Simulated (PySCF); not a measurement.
# Geometry relaxation, with input and output: C$_{3}$H$_{5}$NOSSi

The run: geometry relaxation of C$_{3}$H$_{5}$NOSSi. Method and program: PBE0-D3(BJ)/def2-SVP geometry optimisation, gas phase (PySCF 2.14.0).

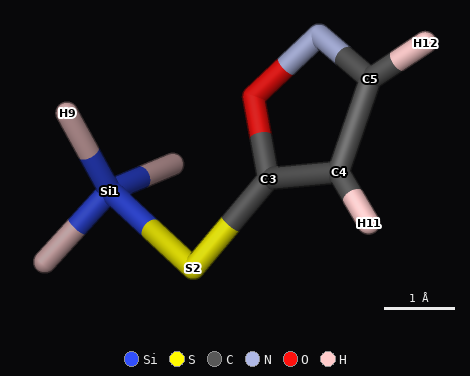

Fig. 1: The starting structure (stick view, seen at a tilt; atoms are numbered from 1 in the order of the input).

The input
```
{"job": {"xc": "PBE0", "basis": "def2-SVP", "d3": "d3bj", "grid": 1, "shake": 0.01, "kind": "geom"}, "charge": 0, "multiplicity": 1}
Si     2.408000    -0.614200    -0.116990
S      1.059450     0.639440    -1.343330
C     -0.374290     0.378900    -0.409830
C     -1.613060     0.828060    -0.519520
C     -2.290870     0.221610     0.576950
N     -1.466750    -0.493400     1.285670
O     -0.237470    -0.412260     0.678750
H      1.879380    -1.938100    -0.178110
H      2.412330     0.014650     1.222810
H      3.632590    -0.427880    -0.841440
H     -2.061430     1.466310    -1.256360
H     -3.308190     0.308590     0.892360
```

The first line tells a small driver script what to run in PySCF; the rest is the geometry in Å.

Run on 1 CPU thread, shared host.

Launched with:
```bash
OMP_NUM_THREADS=1 python <driver script> task.json out
```

Output
```
step   0  E = -934.00729048  max force = 0.050514
step   1  E = -934.01591190  max force = 0.010719
step   2  E = -934.01615139  max force = 0.002649
step   3  E = -934.01619313  max force = 0.002057
step   4  E = -934.01620092  max force = 0.001500
step   5  E = -934.01620586  max force = 0.001198
step   6  E = -934.01621066  max force = 0.000109
optimisation converged
```

Trajectory as extended XYZ (Å, eV, eV/Å), 7 frames, from step=0 to step=6
```
12
Properties=species:S:1:pos:R:3:forces:R:3 step=0 energy=-25415.63293
Si    2.4080   -0.6142   -0.1170   -1.0950   1.5679  -0.0220
S     1.0595    0.6394   -1.3433    0.4994  -0.1027  -0.1174
C    -0.3743    0.3789   -0.4098    2.5975  -0.7050   0.2516
C    -1.6131    0.8281   -0.5195   -2.5247   0.4442   0.0264
C    -2.2909    0.2216    0.5769    1.4238   0.0125  -0.1500
N    -1.4667   -0.4934    1.2857   -0.0521  -0.6376   0.7753
O    -0.2375   -0.4123    0.6787   -1.1467   0.4685  -0.3491
H     1.8794   -1.9381   -0.1781   -0.1959  -1.2486   0.1110
H     2.4123    0.0146    1.2228    0.2314  -0.1796   0.1903
H     3.6326   -0.4279   -0.8414    1.0499   0.0019  -0.4367
H    -2.0614    1.4663   -1.2564    0.0115   0.3223  -0.4480
H    -3.3082    0.3086    0.8924   -0.7991   0.0561   0.1685
12
Properties=species:S:1:pos:R:3:forces:R:3 step=1 energy=-25415.86753
Si    2.4474   -0.6109   -0.1811   -0.1968  -0.0318  -0.0260
S     1.0561    0.6306   -1.3073    0.0143  -0.0093   0.0413
C    -0.3917    0.3800   -0.3692   -0.5205   0.1149   0.0861
C    -1.6769    0.8627   -0.5004    0.5512  -0.1751  -0.0563
C    -2.3412    0.2759    0.6019   -0.2409   0.0162   0.1576
N    -1.5546   -0.4760    1.3258   -0.0492   0.0187  -0.0354
O    -0.3350   -0.4094    0.7120    0.2726  -0.0139  -0.0671
H     1.9866   -2.0243   -0.2026    0.0662  -0.0364  -0.0231
H     2.5906   -0.1320    1.2150    0.0367   0.0638   0.0663
H     3.7124   -0.4292   -0.9428    0.0092  -0.0036  -0.0276
H    -2.0694    1.5184   -1.2677   -0.0299   0.0763  -0.0603
H    -3.3856    0.3877    0.9051    0.0872  -0.0197  -0.0553
12
Properties=species:S:1:pos:R:3:forces:R:3 step=2 energy=-25415.87404
Si    2.4372   -0.6142   -0.1779   -0.0607   0.0088   0.0100
S     1.0491    0.6288   -1.3002    0.0759  -0.0247   0.0168
C    -0.3928    0.3789   -0.3573   -0.1290   0.1204  -0.0603
C    -1.6672    0.8646   -0.4996    0.1285  -0.0544  -0.0383
C    -2.3459    0.2780    0.5980    0.0985  -0.0581   0.0498
N    -1.5600   -0.4767    1.3219   -0.1362  -0.0232   0.1169
O    -0.3313   -0.4101    0.7216   -0.0419   0.0413  -0.0776
H     1.9996   -2.0358   -0.1953    0.0260  -0.0069  -0.0086
H     2.5987   -0.1216    1.2167    0.0087   0.0108  -0.0125
H     3.6935   -0.4278   -0.9548    0.0118  -0.0091  -0.0057
H    -2.0502    1.5251   -1.2715    0.0085   0.0061   0.0078
H    -3.3919    0.3843    0.8872    0.0100  -0.0108   0.0016
12
Properties=species:S:1:pos:R:3:forces:R:3 step=3 energy=-25415.87518
Si    2.4331   -0.6183   -0.1722    0.0033   0.0119   0.0254
S     1.0533    0.6283   -1.2964    0.0257  -0.0075  -0.0049
C    -0.3954    0.3859   -0.3604    0.0431  -0.0279   0.0105
C    -1.6663    0.8670   -0.5039   -0.0864   0.0162  -0.0039
C    -2.3443    0.2777    0.5958   -0.0361   0.0021   0.0096
N    -1.5637   -0.4767    1.3235   -0.0166   0.0554  -0.0870
O    -0.3362   -0.4061    0.7167    0.1058  -0.0406   0.0358
H     2.0075   -2.0436   -0.1886   -0.0006   0.0056  -0.0003
H     2.6016   -0.1179    1.2199   -0.0039  -0.0098  -0.0254
H     3.6888   -0.4338   -0.9524    0.0026  -0.0034   0.0019
H    -2.0494    1.5303   -1.2744    0.0011  -0.0157   0.0316
H    -3.3905    0.3806    0.8813   -0.0380   0.0136   0.0065
12
Properties=species:S:1:pos:R:3:forces:R:3 step=4 energy=-25415.87539
Si    2.4354   -0.6191   -0.1696   -0.0018   0.0009   0.0071
S     1.0573    0.6263   -1.2967   -0.0071   0.0063  -0.0099
C    -0.3946    0.3858   -0.3634   -0.0126  -0.0243   0.0326
C    -1.6674    0.8661   -0.5044   -0.0474   0.0566  -0.0587
C    -2.3486    0.2793    0.5941    0.0771  -0.0111  -0.0241
N    -1.5656   -0.4755    1.3185    0.0011  -0.0074   0.0162
O    -0.3361   -0.4063    0.7139   -0.0001  -0.0254   0.0378
H     2.0091   -2.0440   -0.1854   -0.0010   0.0008   0.0004
H     2.6019   -0.1179    1.2209   -0.0009  -0.0010  -0.0006
H     3.6928   -0.4368   -0.9479   -0.0013  -0.0002   0.0004
H    -2.0503    1.5308   -1.2726   -0.0031   0.0032   0.0013
H    -3.3950    0.3848    0.8811   -0.0029   0.0016  -0.0024
12
Properties=species:S:1:pos:R:3:forces:R:3 step=5 energy=-25415.87553
Si    2.4359   -0.6192   -0.1673   -0.0053  -0.0025  -0.0119
S     1.0566    0.6239   -1.2955    0.0000  -0.0039   0.0046
C    -0.3949    0.3824   -0.3612    0.0032   0.0228  -0.0213
C    -1.6668    0.8674   -0.5077    0.0616  -0.0424   0.0290
C    -2.3476    0.2804    0.5903   -0.0255  -0.0006   0.0166
N    -1.5686   -0.4754    1.3176   -0.0159  -0.0069   0.0287
O    -0.3372   -0.4093    0.7172   -0.0326   0.0305  -0.0450
H     2.0088   -2.0437   -0.1825    0.0011  -0.0035   0.0007
H     2.6012   -0.1180    1.2224    0.0014   0.0059   0.0143
H     3.6934   -0.4370   -0.9453    0.0001  -0.0012   0.0010
H    -2.0477    1.5332   -1.2755   -0.0003   0.0073  -0.0109
H    -3.3945    0.3887    0.8764    0.0122  -0.0055  -0.0057
12
Properties=species:S:1:pos:R:3:forces:R:3 step=6 energy=-25415.87566
Si    2.4350   -0.6203   -0.1652    0.0019   0.0003   0.0011
S     1.0582    0.6235   -1.2954   -0.0007  -0.0019   0.0010
C    -0.3941    0.3837   -0.3624    0.0040   0.0001  -0.0005
C    -1.6654    0.8678   -0.5086    0.0001  -0.0056   0.0013
C    -2.3478    0.2811    0.5890   -0.0037   0.0052   0.0020
N    -1.5692   -0.4741    1.3173   -0.0027  -0.0024  -0.0037
O    -0.3381   -0.4080    0.7157    0.0015   0.0047  -0.0030
H     2.0082   -2.0450   -0.1802   -0.0006  -0.0003   0.0014
H     2.5999   -0.1178    1.2249   -0.0009  -0.0002   0.0010
H     3.6930   -0.4391   -0.9426    0.0004  -0.0010   0.0018
H    -2.0459    1.5335   -1.2771    0.0004   0.0000  -0.0009
H    -3.3950    0.3883    0.8733    0.0001   0.0011  -0.0014
```

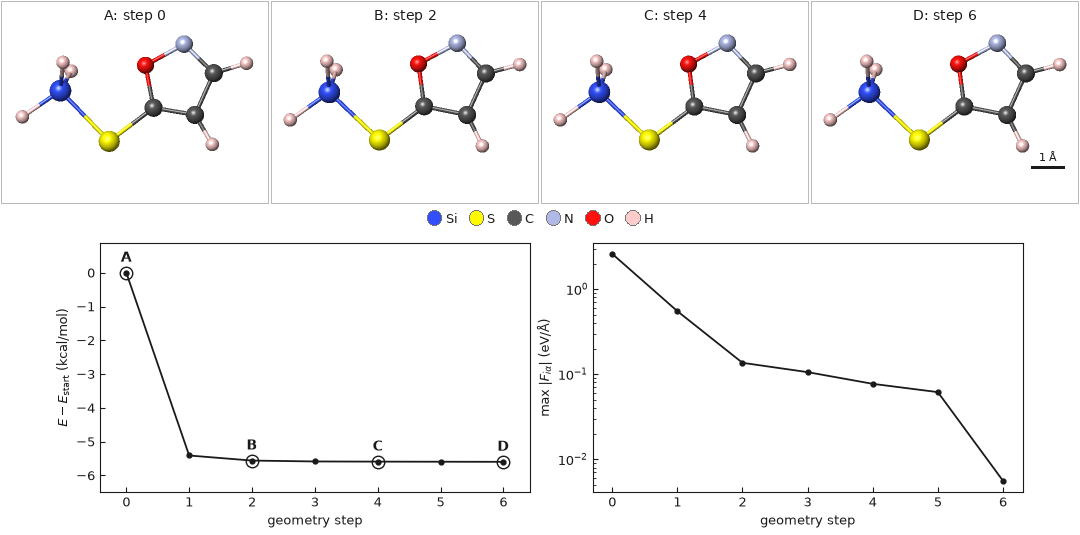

Fig. 2: Frames of the relaxation (ball-and-stick view, seen at a tilt) above the curves, on which the letters mark them (steps are counted from 0).

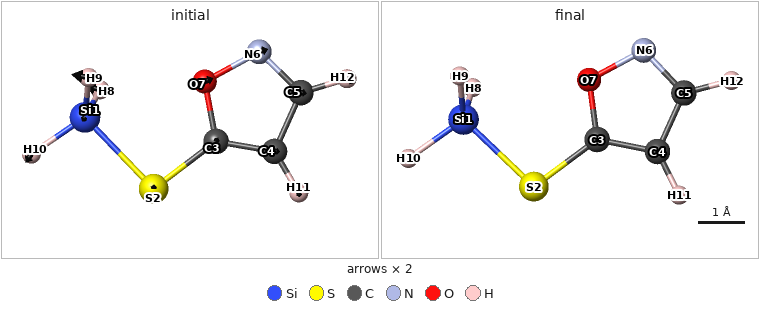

Fig. 3: Before (left) and after (right) the relaxation, at one scale (ball-and-stick view, seen at a tilt). The black arrows give the displacements, magnified 2 times. Over 6 geometry steps the energy falls by 5.60 kcal/mol. The largest force component goes from 2.6 to 0.0056 eV/Å. The atom that moves furthest after the best rigid fit is H9 (0.20 Å). By element the largest moves are H 0.20 Å, O 0.10 Å, N 0.10 Å, C 0.07 Å, Si 0.06 Å, S 0.05 Å. Among the contacts that change: Si1–H10 1.435 → 1.490 Å, C3–C4 1.322 → 1.368 Å, Si1–S2 2.212 → 2.173 Å, C3–O7 1.353 → 1.339 Å. Among the angles that change: S2–Si1–H9 105.2° → 111.3°, S2–Si1–H8 106.0° → 111.2°, H8–Si1–H9 115.7° → 111.4°. (Atoms are counted from 1 in the order of the input.)

Key numbers

- outcome: converged
- total energy: −934.016211 hartree
- dipole moment: 1.44 D
- point group: Cs
- wall time: 2.1 min
- peak memory: 0.56 GiB

Hardware: one thread of Intel Xeon at 2.5 GHz. The machine was shared with other jobs.
